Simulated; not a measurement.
```sh
dft run in.yaml --threads 4 --pin off --events-out ev --progress --plain --max-ram 9574MiB
```

```yaml
crystal:
  periodic: [false, false, false]
  atoms:
    - {symbol: H, position_ang: [-1.819621, 1.605629, 1.015174]}
    - {symbol: Si, position_ang: [1.584416, 0.008445, 0.016650]}
    - {symbol: C, position_ang: [0.417938, -1.316567, -0.065402]}
    - {symbol: H, position_ang: [0.855445, -2.316585, -0.100226]}
    - {symbol: O, position_ang: [-0.886533, -1.385812, 0.154249]}
    - {symbol: H, position_ang: [-1.278476, -0.485071, 0.157938]}
    - {symbol: O, position_ang: [-1.740291, 1.194449, 0.150129]}
    - {symbol: H, position_ang: [2.822850, -0.342787, -0.715702]}
    - {symbol: H, position_ang: [1.075277, 1.371246, -0.314002]}
    - {symbol: H, position_ang: [-1.031003, 1.667053, -0.298809]}
basis:
  gaussian: {orbitals: def2-TZVPP}
hamiltonian: {xc: pbe, dispersion: d4}
```

What structure does this define?

The species is CH₆O₂Si. Judged by distances it falls into 2 fragments: H2O, CH4OSi. The point group is C1. Coordination, clear cases only: 1 C trigonal planar; 2 O bent.

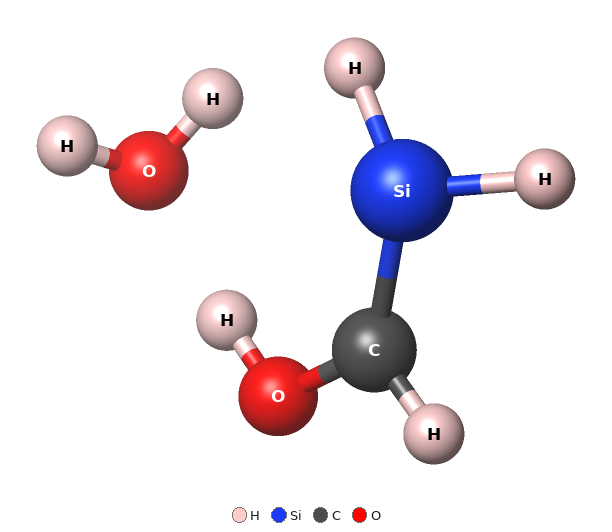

Run time: the PBE-D4/def2-TZVPP run behind this (10 atoms in its input) needed 1.2 s on 4 threads of Arm Neoverse V2. The host was shared, and the program was a development build.
